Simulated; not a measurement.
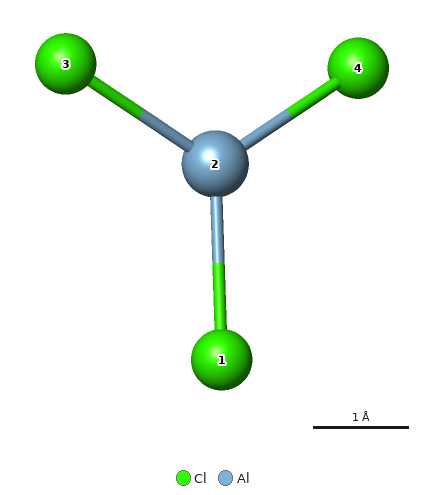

Figure 1. The structure as given in the input (ball-and-stick view, seen at a tilt; atoms are numbered from 1 in the order of the input). Sticks mark near contacts. Bond lengths as drawn: Al–Cl 2.07 Å.

## Geometry relaxation, with input and output: AlCl$_{3}$

AlCl$_{3}$, computed with BCCD(T)/x2c-SVPall, RHF, sfX2C.

The geometry comes from this level: PBE0-D4/def2-TZVP. Figures and captions count atoms from 1; the log counts them from 0 in places.

Input file:
```yaml
crystal:
  periodic: [false, false, false]
  atoms:
    - {symbol: Cl, position_ang: [-1.135050, -0.108440, 1.726210]}
    - {symbol: Al, position_ang: [0.000010, 0.000000, -0.000020]}
    - {symbol: Cl, position_ang: [1.741960, -1.104030, -0.163630]}
    - {symbol: Cl, position_ang: [-0.606920, 1.212480, -1.562570]}
basis:
  gaussian: {orbitals: x2c-SVPall.json, fitting: {mean_field: def2-universal-jkfit}}
correlation: {method: bccd_t}
accuracy: high
relax: {max_steps: 60}
```

Run as:
```bash
dft run job.yaml --threads 1 --pin off --max-ram 3480MiB --events-out events.jsonl --progress --plain --runs-dir runs
```

Log:
```
The last accepted step is kept in runs//last_step.txt (removed where the run ends without a failure and the disk answers)
Functional definition: HF
  name "HF"
  exchange = exact_x
  correlation = 0
512 factors; integrals over basis functions are off by at most 3.0e-2 eV
mean field evaluation 1: about -44210.4010 eV, gradient 1.8e1 eV
mean field evaluation 2: about -44211.3242 eV, gradient 7.9e0 eV
mean field evaluation 4: about -44211.5052 eV, gradient 1.6e-1 eV
mean field evaluation 8: about -44211.3245 eV, gradient 7.9e0 eV
mean field -44211.50532512 eV, -1624.7428530635 hartree, gradient 1.3e-8 eV, S^2 0.000000; 0 other end points of the search recorded, 0 dependent functions left out
20 core orbitals not correlated: weight in the atoms' cores, before any rotation towards them, 1.000 or more for the frozen orbitals, at most 0.000 for the correlated occupied ones
reference -44211.50532512 eV, -1624.7428530635 hartree; 12, 12 occupied and 40, 40 virtual orbitals, 512 factors
second order -12.17396978 eV of doubles, -0.00000000 eV of singles
cycle   1  -12.93603026 eV  change   -7.6e-1 eV  update   6.4e-2
cycle   2  -13.13279576 eV  change   -2.0e-1 eV  update   1.7e-2
cycle   3  -13.16667857 eV  change   -3.4e-2 eV  update   8.5e-3
cycle   4  -13.16439217 eV  change    2.3e-3 eV  update   1.8e-3
cycle   5  -13.16284934 eV  change    1.5e-3 eV  update   5.6e-4
cycle   6  -13.16261741 eV  change    2.3e-4 eV  update   1.3e-4
cycle   7  -13.16263723 eV  change   -2.0e-5 eV  update   3.7e-5
cycle   8  -13.16265414 eV  change   -1.7e-5 eV  update   1.0e-5
cycle   9  -13.16265171 eV  change    2.4e-6 eV  update   2.6e-6
cycle  10  -13.16265171 eV  change    2.3e-9 eV  update   7.7e-7
cycle  11  -13.16265202 eV  change   -3.1e-7 eV  update   1.9e-7
cycle  12  -13.16265209 eV  change   -6.6e-8 eV  update   5.8e-8
cycle  13  -13.16265211 eV  change   -2.2e-8 eV  update   2.7e-8
cycle  14  -13.16265210 eV  change    1.3e-8 eV  update   1.7e-8
cycle  15  -13.16265234 eV  change   -2.4e-7 eV  update   9.2e-8
cycle  16  -13.16265235 eV  change   -1.3e-8 eV  update   1.9e-8
cycle  17  -13.16265236 eV  change   -3.2e-9 eV  update   4.4e-9
cycle  18  -13.16265236 eV  change  -1.6e-10 eV  update   1.3e-9
perturbative correction -0.27906704 eV, -0.0102555246 hartree
the calculation of the forces begins
relax step   1: F+E_penalty+E_count = -44224.94704451 eV  Δ(F+E_penalty+E_count) = +0.000e0 eV  max|allowed force component| = 1.656e-1 eV/Å  Δτ_max = 0.0000 Å  (43 SCF iters, accepted)
these checks for a lower state are left out or cut short: starts, cluster_reference, orbital_swaps, neighbouring_geometries, increment
512 factors; integrals over basis functions are off by at most 3.1e-2 eV
mean field -44211.50856295 eV, -1624.7429720514 hartree, gradient 2.7e-8 eV, S^2 0.000000; 0 other end points of the search recorded, 0 dependent functions left out
20 core orbitals not correlated: weight in the atoms' cores, before any rotation towards them, 1.000 or more for the frozen orbitals, at most 0.000 for the correlated occupied ones
reference -44211.50856295 eV, -1624.7429720514 hartree; 12, 12 occupied and 40, 40 virtual orbitals, 512 factors
second order -12.17100544 eV of doubles, -0.00000000 eV of singles
cycle   1  -12.93286174 eV  change   -7.6e-1 eV  update   6.5e-2
cycle   2  -13.13034374 eV  change   -2.0e-1 eV  update   1.8e-2
cycle   3  -13.16487406 eV  change   -3.5e-2 eV  update   8.7e-3
cycle   4  -13.16252515 eV  change    2.3e-3 eV  update   1.9e-3
cycle   5  -13.16094713 eV  change    1.6e-3 eV  update   5.7e-4
cycle   6  -13.16070995 eV  change    2.4e-4 eV  update   1.3e-4
cycle   7  -13.16072836 eV  change   -1.8e-5 eV  update   3.8e-5
cycle   8  -13.16074605 eV  change   -1.8e-5 eV  update   1.1e-5
cycle   9  -13.16074362 eV  change    2.4e-6 eV  update   2.7e-6
cycle  10  -13.16074381 eV  change   -1.9e-7 eV  update   8.1e-7
cycle  11  -13.16074409 eV  change   -2.8e-7 eV  update   2.1e-7
cycle  12  -13.16074410 eV  change   -1.0e-8 eV  update   5.9e-8
cycle  13  -13.16074413 eV  change   -3.5e-8 eV  update   2.9e-8
cycle  14  -13.16074413 eV  change   -1.0e-9 eV  update   1.6e-8
cycle  15  -13.16074419 eV  change   -5.4e-8 eV  update   6.7e-8
cycle  16  -13.16074419 eV  change   -4.9e-9 eV  update   1.4e-8
cycle  17  -13.16074419 eV  change   -2.6e-9 eV  update   3.6e-9
cycle  18  -13.16074419 eV  change   7.8e-10 eV  update   1.1e-9
perturbative correction -0.28052191 eV, -0.0103089901 hartree
the calculation of the forces begins
mean field evaluation 16: about -44211.5086 eV, gradient 2.8e-8 eV
relax step   2: F+E_penalty+E_count = -44224.94982905 eV  Δ(F+E_penalty+E_count) = -2.785e-3 eV  max|allowed force component| = 1.208e-2 eV/Å  Δτ_max = 0.0103 Å  (33 SCF iters, accepted)
these checks for a lower state are left out or cut short: starts, cluster_reference, orbital_swaps, neighbouring_geometries, increment
512 factors; integrals over basis functions are off by at most 3.1e-2 eV
mean field -44211.50855320 eV, -1624.7429716933 hartree, gradient 3.0e-8 eV, S^2 0.000000; 0 other end points of the search recorded, 0 dependent functions left out
20 core orbitals not correlated: weight in the atoms' cores, before any rotation towards them, 1.000 or more for the frozen orbitals, at most 0.000 for the correlated occupied ones
reference -44211.50855320 eV, -1624.7429716933 hartree; 12, 12 occupied and 40, 40 virtual orbitals, 512 factors
second order -12.17120095 eV of doubles, -0.00000000 eV of singles
cycle   1  -12.93307172 eV  change   -7.6e-1 eV  update   6.5e-2
cycle   2  -13.13050484 eV  change   -2.0e-1 eV  update   1.8e-2
cycle   3  -13.16499133 eV  change   -3.4e-2 eV  update   8.7e-3
cycle   4  -13.16264625 eV  change    2.3e-3 eV  update   1.9e-3
cycle   5  -13.16107118 eV  change    1.6e-3 eV  update   5.7e-4
cycle   6  -13.16083425 eV  change    2.4e-4 eV  update   1.3e-4
cycle   7  -13.16085283 eV  change   -1.9e-5 eV  update   3.8e-5
cycle   8  -13.16087049 eV  change   -1.8e-5 eV  update   1.1e-5
cycle   9  -13.16086805 eV  change    2.4e-6 eV  update   2.7e-6
cycle  10  -13.16086817 eV  change   -1.1e-7 eV  update   8.1e-7
cycle  11  -13.16086837 eV  change   -2.1e-7 eV  update   2.0e-7
cycle  12  -13.16086847 eV  change   -1.0e-7 eV  update   6.0e-8
cycle  13  -13.16086850 eV  change   -2.3e-8 eV  update   2.7e-8
cycle  14  -13.16086849 eV  change    6.6e-9 eV  update   1.7e-8
cycle  15  -13.16086846 eV  change    3.4e-8 eV  update   6.5e-8
cycle  16  -13.16086845 eV  change    2.8e-9 eV  update   1.4e-8
cycle  17  -13.16086845 eV  change    1.2e-9 eV  update   3.2e-9
cycle  18  -13.16086845 eV  change   6.8e-10 eV  update   1.1e-9
perturbative correction -0.28042276 eV, -0.0103053463 hartree
the calculation of the forces begins
relax step   3: F+E_penalty+E_count = -44224.94984441 eV  Δ(F+E_penalty+E_count) = -1.536e-5 eV  max|allowed force component| = 3.319e-4 eV/Å  Δτ_max = 0.0007 Å  (31 SCF iters, accepted)
512 factors; integrals over basis functions are off by at most 3.1e-2 eV
mean field evaluation 32: about -44211.5084 eV, gradient 1.6e-1 eV
mean field -44211.50855320 eV, -1624.7429716933 hartree, gradient 3.0e-8 eV, S^2 0.000000; 1 other end points of the search recorded, 0 dependent functions left out
20 core orbitals not correlated: weight in the atoms' cores, before any rotation towards them, 1.000 or more for the frozen orbitals, at most 0.000 for the correlated occupied ones
reference -44211.50855320 eV, -1624.7429716933 hartree; 12, 12 occupied and 40, 40 virtual orbitals, 512 factors
second order -12.17120095 eV of doubles, -0.00000000 eV of singles
cycle   1  -12.93307172 eV  change   -7.6e-1 eV  update   6.5e-2
cycle   2  -13.13050484 eV  change   -2.0e-1 eV  update   1.8e-2
cycle   3  -13.16499133 eV  change   -3.4e-2 eV  update   8.7e-3
cycle   4  -13.16264625 eV  change    2.3e-3 eV  update   1.9e-3
cycle   5  -13.16107118 eV  change    1.6e-3 eV  update   5.7e-4
cycle   6  -13.16083425 eV  change    2.4e-4 eV  update   1.3e-4
cycle   7  -13.16085283 eV  change   -1.9e-5 eV  update   3.8e-5
cycle   8  -13.16087048 eV  change   -1.8e-5 eV  update   1.1e-5
cycle   9  -13.16086805 eV  change    2.4e-6 eV  update   2.7e-6
cycle  10  -13.16086817 eV  change   -1.2e-7 eV  update   8.1e-7
cycle  11  -13.16086838 eV  change   -2.1e-7 eV  update   2.0e-7
cycle  12  -13.16086849 eV  change   -1.2e-7 eV  update   6.0e-8
cycle  13  -13.16086850 eV  change   -9.8e-9 eV  update   2.6e-8
cycle  14  -13.16086850 eV  change    1.6e-9 eV  update   1.7e-8
cycle  15  -13.16086846 eV  change    4.3e-8 eV  update   6.5e-8
cycle  16  -13.16086845 eV  change    3.4e-9 eV  update   1.4e-8
cycle  17  -13.16086845 eV  change   8.9e-10 eV  update   3.2e-9
cycle  18  -13.16086845 eV  change   6.8e-10 eV  update   1.1e-9
```

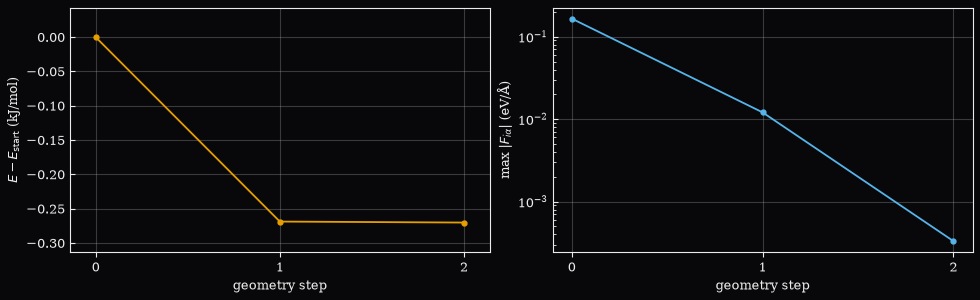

Figure 2. Progress of the relaxation, step by step (the first geometry is step 0 here and step 1 in the log). The largest moves after the best rigid fit, 0.010 Å, are those of Cl1, Cl3 and Cl4. Al stays in place. Distances before and after: Al2–Cl3 2.069 → 2.078 Å. Over 2 geometry steps the energy falls by 0.27 kJ/mol. The largest force component goes from 0.17 to 0.00033 eV/Å. (Atoms are counted from 1 in the order of the input.)

```
perturbative correction -0.28042276 eV, -0.0103053463 hartree
the calculation of the forces begins
Total energy: -44224.94984441 eV, -1625.2369300345 hartree
Relativity: scalar
Atom 0 at    -1.140312    -0.108946     1.734217 Å, force     0.000214     0.000020    -0.000326 eV/Å
Atom 1 at     0.000000     0.000003    -0.000003 Å, force    -0.000001    -0.000000     0.000001 eV/Å
Atom 2 at     1.750007    -1.109116    -0.164416 Å, force    -0.000332     0.000212     0.000028 eV/Å
Atom 3 at    -0.609695     1.218070    -1.569808 Å, force     0.000119    -0.000232     0.000296 eV/Å
Dipole moment:     0.000001     0.000000    -0.000001 e Å
```

Trajectory as extended XYZ (Å, eV, eV/Å), 3 frames, from step=1 to step=3:
```
4
Properties=species:S:1:pos:R:3:forces:R:3 step=1 energy=-44224.94705
Cl   -1.1350   -0.1084    1.7262   -0.1081  -0.0103   0.1644
Al    0.0000    0.0000    0.0000    0.0001   0.0000  -0.0001
Cl    1.7420   -1.1040   -0.1636    0.1656  -0.1049  -0.0157
Cl   -0.6069    1.2125   -1.5626   -0.0576   0.1153  -0.1487
4
Properties=species:S:1:pos:R:3:forces:R:3 step=2 energy=-44224.94983
Cl   -1.1407   -0.1090    1.7348    0.0079   0.0008  -0.0120
Al    0.0000    0.0000    0.0000    0.0000   0.0000   0.0000
Cl    1.7506   -1.1095   -0.1645   -0.0121   0.0076   0.0012
Cl   -0.6099    1.2185   -1.5703    0.0042  -0.0084   0.0109
4
Properties=species:S:1:pos:R:3:forces:R:3 step=3 energy=-44224.94984
Cl   -1.1403   -0.1089    1.7342    0.0002   0.0000  -0.0003
Al    0.0000    0.0000    0.0000    0.0000   0.0000   0.0000
Cl    1.7500   -1.1091   -0.1644   -0.0003   0.0002   0.0000
Cl   -0.6097    1.2181   -1.5698    0.0001  -0.0002   0.0003
```

Summary:

- outcome: converged
- total energy: −1625.236930 hartree
- SCF energy: −1624.742972 hartree
- MP2 energy: −1625.190255 hartree
- correlation energy: −0.493958 hartree
- (T) correction: −0.010305 hartree
- basis functions: 72
- largest force: 0.000 eV/Å
- T1 diagnostic: 0.009
- SCF solution under orbital rotations: stable
- hardware: 1 thread of Arm Neoverse V1, 112 GiB of memory available, shared host
- wall time: 68 s
- peak memory: 0.25 GiB
